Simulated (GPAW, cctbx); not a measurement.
# RbCl: does the functional change the density? PBE, LDA, revPBE and r²SCAN

RbCl in the cubic space group Pm3̄m; a = 3.995 Å. The same cell was run with PBE, LDA, revPBE and r²SCAN in GPAW, and the bars show how far three structure factors of the conventional cell lie from those by PBE. The geometry is the one relaxed with PBE. Core electrons are frozen as in free atoms, for r²SCAN as in those by PBE.

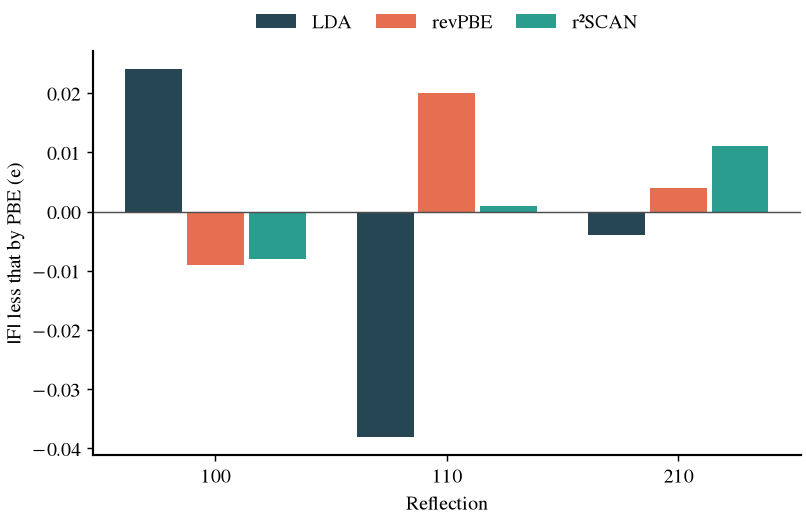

```
functional  F(100) (e)  F(110) (e)  F(210) (e)
       PBE      18.123      43.290      15.995
       LDA      18.147      43.252      15.991
    revPBE      18.114      43.310      15.999
    r²SCAN      18.115      43.291      16.006
```

The largest difference is −0.038 e, by LDA on 110. For comparison, bonding itself changes |F| of 110 by 0.137 e with PBE, so the functional matters on that scale. This is not the usual form of RbCl, which has the space group Fm3̄m.

Values given without a source come from calculations.

Measured cost of the runs behind these results (RbCl), on shared hosts:

| program | run | level | atoms | k-mesh | cutoff | hardware | runs | wall time |
| --- | --- | --- | --- | --- | --- | --- | --- | --- |
| GPAW | SCF and density | PBE | 2 | 5×5×5 | 450 eV | 4 MPI ranks of Arm Neoverse V2 | 1 | 3.3 s |
| cctbx | structure factors | – | – | – | – | 1 thread of Arm Neoverse V2 | 1 | 0.23 s |
| GPAW | SCF and density | LDA | 2 | 5×5×5 | 450 eV | 4 MPI ranks of Arm Neoverse V1 | 1 | 4.1 s |
| cctbx | structure factors | – | – | – | – | 1 thread of Arm Neoverse V1 | 3 | 0.26 to 0.27 s each |
| GPAW | SCF and density | revPBE | 2 | 5×5×5 | 450 eV | 4 MPI ranks of Arm Neoverse V1 | 1 | 4.4 s |
| GPAW | SCF and density | r2SCAN | 2 | 5×5×5 | 450 eV | 4 MPI ranks of Arm Neoverse V1 | 1 | 23 s |

Each time is that of one step. Some steps read the files of earlier runs, which need not all be listed here.
